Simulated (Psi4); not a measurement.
# C2H3O2 (SMILES CC([O])=O) at USVWN5/aug-cc-pVDZ

What is the vertical doublet–quartet gap of C2H3O2 at USVWN5/aug-cc-pVDZ? 

The calculation is run with Psi4 1.11.

3 further runs of the same task are left out: 3 set aside as unsound or not needed.

### 1 The structure to begin with

C2H3O2: 7 atoms, total charge 0, spin state doublet. As SMILES, `CC([O])=O`. The shape is that of a PBE0-D4/def2-TZVP optimisation.

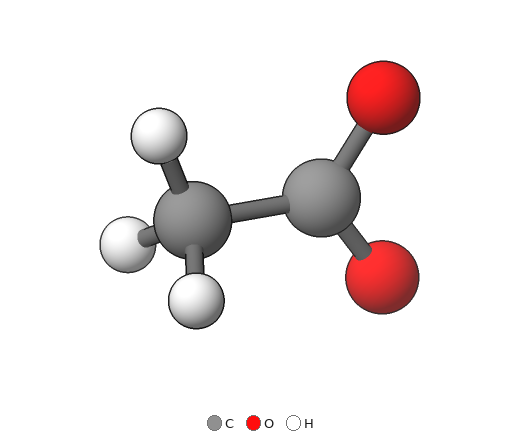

Viewed from a chosen angle; carbon grey, oxygen red, hydrogen white.

### 2 Energy and gradient at USVWN5/aug-cc-pVDZ

job.py reads:

```python
import psi4

psi4.set_memory(1600000000)
psi4.set_num_threads(1)
psi4.core.set_output_file('run.log', False)

molecule = psi4.geometry("""
0 2
C     -0.38890564     1.15726828    -0.34317426
C      0.47507715    -1.41389309     0.35980385
O      1.99044853    -1.87612010     2.11535942
O     -0.20484631    -3.40131805    -0.71809593
H     -1.74572899     1.05692382    -1.88859229
H     -1.25080972     2.06017942     1.29899774
H      1.24041623     2.28826936    -0.91065902
units bohr
symmetry c1
""")

options = {'basis': 'aug-cc-pVDZ', 'reference': 'uks', 'puream': True, 'e_convergence': 1e-09, 'd_convergence': 1e-08, 'scf_type': 'pk', 'dft_radial_points': 99, 'dft_spherical_points': 590, 'maxiter': 100}
psi4.set_options(options)

energy_value, wavefunction = psi4.gradient('scf', dft_functional={"name": "SVWN5", "x_functionals": {"LDA_X": {}}, "c_functionals": {"LDA_C_VWN": {}}}, return_wfn=True)
psi4.oeprop(wavefunction, 'LOWDIN_CHARGES', 'WIBERG_LOWDIN_INDICES', 'MAYER_INDICES')
print('gradient / Eh bohr^-1')
print(energy_value.np.round(6))
print(f'energy = {wavefunction.energy():.10f} Eh')
```

Started as:

```
$ python job.py
```

run.log:

```text
[...]
  Running in c1 symmetry.
[...]
  Nuclear repulsion =  113.751886293126162
[...]
  Multiplicity = 2
[...]
  Nalpha       = 16
  Nbeta        = 15
[...]
    Number of basis functions: 119
[...]
   @UKS iter   1:  -226.28503013365540   -1.13535e-01   7.30676e-03 DIIS/ADIIS
[...]
   @UKS iter  13:  -226.65650543052368   -4.26326e-12   5.84793e-09 DIIS
[...]
   @S^2 Observed:                7.527257773E-01
[...]
    Orbital Energies [Eh]
    ---------------------
    Alpha Occupied:
       1A    -18.681326     2A    -18.679654     3A     -9.929150
       4A     -9.817028     5A     -1.057646     6A     -0.939073
       7A     -0.711945     8A     -0.512136     9A     -0.472478
      10A     -0.459176    11A     -0.453320    12A     -0.391504
      13A     -0.380028    14A     -0.318036    15A     -0.302048
      16A     -0.289716
    Alpha Virtual:
      17A     -0.063294    18A     -0.024841    19A      0.016993
      20A      0.018821    21A      0.024749    22A      0.056407
      23A      0.059651    24A      0.071516    25A      0.075854
[...]
  @UKS Final Energy:  -226.65650543052368
   => Energetics <=
    Nuclear Repulsion Energy =            113.7518862931261623
    One-Electron Energy =                -535.9084180800259674
    Two-Electron Energy =                 222.7223968887428214
    DFT Exchange-Correlation Energy =     -27.2223705323667069
    Empirical Dispersion Energy =           0.0000000000000000
    VV10 Nonlocal Energy =                  0.0000000000000000
    Total Energy =                       -226.6565054305236799
[...]
 Multipole Moments:
 ------------------------------------------------------------------------------------
     Multipole            Electronic (a.u.)      Nuclear  (a.u.)        Total (a.u.)
 ------------------------------------------------------------------------------------
 L = 1.  Multiply by 2.5417464519 to convert [e a0] to [Debye]
 Dipole X            :          1.1723386           -1.5707630           -0.3984244
 Dipole Y            :         -3.5498750            4.7442647            1.1943897
 Dipole Z            :          0.9494131           -1.2730430           -0.3236298
 Magnitude           :                                                    1.3000174
[...]
  -Total Gradient:
     Atom            X                  Y                   Z
    ------   -----------------  -----------------  -----------------
       1       -0.005245702978     0.013544342330    -0.004472267742
       2        0.005442660427    -0.018147275871     0.004158130039
       3       -0.010859577167     0.000911025046    -0.012926433620
       4        0.006763852926     0.013401765712     0.009863058622
       5        0.007607282449     0.000954869103     0.008683899621
       6        0.004777453779    -0.004714802788    -0.008545198353
       7       -0.008493360921    -0.005939650288     0.003231288441
[...]
```

The script printed:

```text
gradient / Eh bohr^-1
[[-0.005246  0.013544 -0.004472]
 [ 0.005443 -0.018147  0.004158]
 [-0.01086   0.000911 -0.012926]
 [ 0.006764  0.013402  0.009863]
 [ 0.007607  0.000955  0.008684]
 [ 0.004777 -0.004715 -0.008545]
 [-0.008493 -0.00594   0.003231]]
energy = -226.6565054305 Eh
```

Wall time 94 s (1 thread of Intel Xeon Platinum 8259CL at 2.50GHz (Skylake/Cascade Lake), shared host); peak memory 0.73 GiB.

### 3 The quartet

calc.py reads:

```python
import psi4

psi4.set_memory('1600 MB')
psi4.set_num_threads(1)
psi4.core.set_output_file('psi4.out', False)

m = psi4.geometry("""
0 4
C     -0.205800     0.612400    -0.181600
C      0.251400    -0.748200     0.190400
O      1.053300    -0.992800     1.119400
O     -0.108400    -1.799900    -0.380000
H     -0.923800     0.559300    -0.999400
H     -0.661900     1.090200     0.687400
H      0.656400     1.210900    -0.481900
symmetry c1
no_reorient
no_com
""")

options = {'basis': 'aug-cc-pVDZ', 'reference': 'uks', 'puream': True, 'e_convergence': 1e-09, 'd_convergence': 1e-08, 'scf_type': 'pk', 'dft_radial_points': 99, 'dft_spherical_points': 590, 'maxiter': 100}
psi4.set_options(options)

E, wfn = psi4.gradient('scf', dft_functional={"name": "SVWN5", "x_functionals": {"LDA_X": {}}, "c_functionals": {"LDA_C_VWN": {}}}, return_wfn=True)
print('gradient / Eh bohr^-1')
print(E.np.round(6))
print(f'energy = {wfn.energy():.10f} Eh')
for k, v in sorted(psi4.core.scalar_variables().items()):
    print(f'{k:45s} {v:18.10f}')
```

Started as:

```
$ python calc.py
```

psi4.out, shortened:

```text
[...]
  Running in c1 symmetry.
[...]
  Nuclear repulsion =  113.751886211324248
[...]
  Multiplicity = 4
[...]
  Nalpha       = 17
  Nbeta        = 14
[...]
    Number of basis functions: 119
[...]
   @UKS iter   1:  -226.01913876056102    1.52356e-01   7.60767e-03 DIIS/ADIIS
[...]
   @UKS iter  22:  -226.43824615773028   -1.79057e-11   5.74446e-09 DIIS
[...]
   @S^2 Observed:                3.756180900E+00
[...]
  @UKS Final Energy:  -226.43824615773028
   => Energetics <=
    Nuclear Repulsion Energy =            113.7518862113242477
    One-Electron Energy =                -535.4745574614703401
    Two-Electron Energy =                 222.5287556342237565
    DFT Exchange-Correlation Energy =     -27.2443305418079298
    Empirical Dispersion Energy =           0.0000000000000000
    VV10 Nonlocal Energy =                  0.0000000000000000
    Total Energy =                       -226.4382461577302763
[...]
 Multipole Moments:
 ------------------------------------------------------------------------------------
     Multipole            Electronic (a.u.)      Nuclear  (a.u.)        Total (a.u.)
 ------------------------------------------------------------------------------------
 L = 1.  Multiply by 2.5417464519 to convert [e a0] to [Debye]
 Dipole X            :        -13.2333870           13.0457243           -0.1876627
 Dipole Y            :         38.7592171          -38.3538814            0.4053357
 Dipole Z            :         -9.9449314            9.7776319           -0.1672994
 Magnitude           :                                                    0.4769732
[...]
  -Total Gradient:
     Atom            X                  Y                   Z
    ------   -----------------  -----------------  -----------------
       1       -0.016075871550     0.029109514961    -0.014066913360
       2        0.063304256393    -0.173573310560     0.051022291510
       3       -0.077674354731     0.049344545499    -0.086283195651
       4        0.020696384975     0.123557036005     0.041445451830
       5        0.008741376190    -0.000187981065     0.009532254646
       6        0.010924728901    -0.012775473968    -0.010059177195
       7       -0.009923850782    -0.015464184578     0.008401810749
[...]
```

The script printed:

```text
gradient / Eh bohr^-1
[[-0.016076  0.02911  -0.014067]
 [ 0.063304 -0.173573  0.051022]
 [-0.077674  0.049345 -0.086283]
 [ 0.020696  0.123557  0.041445]
 [ 0.008741 -0.000188  0.009532]
 [ 0.010925 -0.012775 -0.010059]
 [-0.009924 -0.015464  0.008402]]
energy = -226.4382461577 Eh
CURRENT ENERGY                                   -226.4382461577
CURRENT REFERENCE ENERGY                         -226.4382461577
DD SOLVATION ENERGY                                 0.0000000000
DFT FUNCTIONAL TOTAL ENERGY                      -226.4382461577
DFT TOTAL ENERGY                                 -226.4382461577
DFT VV10 ENERGY                                     0.0000000000
DFT XC ENERGY                                     -27.2443305418
GRID ELECTRONS ALPHA                               17.0000014134
GRID ELECTRONS BETA                                14.0000001519
GRID ELECTRONS TOTAL                               31.0000015653
NUCLEAR REPULSION ENERGY                          113.7518862113
ONE-ELECTRON ENERGY                              -535.4745574615
PCM POLARIZATION ENERGY                             0.0000000000
PE ENERGY                                           0.0000000000
SCF ITERATION ENERGY                             -226.4382461577
SCF ITERATIONS                                     22.0000000000
SCF TOTAL ENERGY                                 -226.4382461577
TWO-ELECTRON ENERGY                               222.5287556342
XC GRID RADIAL POINTS                              99.0000000000
XC GRID SPHERICAL POINTS                          590.0000000000
XC GRID TOTAL POINTS                           392505.0000000000
```

Run time: 2.1 min. Hardware: 1 thread of Intel Xeon Platinum 8259CL at 2.50GHz (Skylake/Cascade Lake), shared host; peak memory 0.73 GiB.

### 4 Outcome

At USVWN5/aug-cc-pVDZ:

| quantity | value |
| --- | --- |
| doublet: total energy | -226.65651 Eh |
| doublet: dipole moment | 3.30 D |
| doublet: HOMO energy (highest over α and β) | -7.74 eV |
| doublet: LUMO energy (lowest over α and β) | -6.51 eV |
| doublet: ⟨S²⟩ | 0.753 |
| doublet: largest force on an atom | 0.997 eV/Å |
| quartet: total energy | -226.43825 Eh |
| quartet: dipole moment | 1.21 D |
| quartet: HOMO energy (highest over α and β) | -2.09 eV |
| quartet: ⟨S²⟩ | 3.756 |
| quartet: largest force on an atom | 9.856 eV/Å |
| vertical energy of the quartet above the doublet | 5.939 eV |

**Reading.** At this shape the quartet lies 5.94 eV (573 kJ/mol) above the doublet. The largest force (doublet) is 1.00 eV/Å: the shape isn't a stationary point for this species at this level.
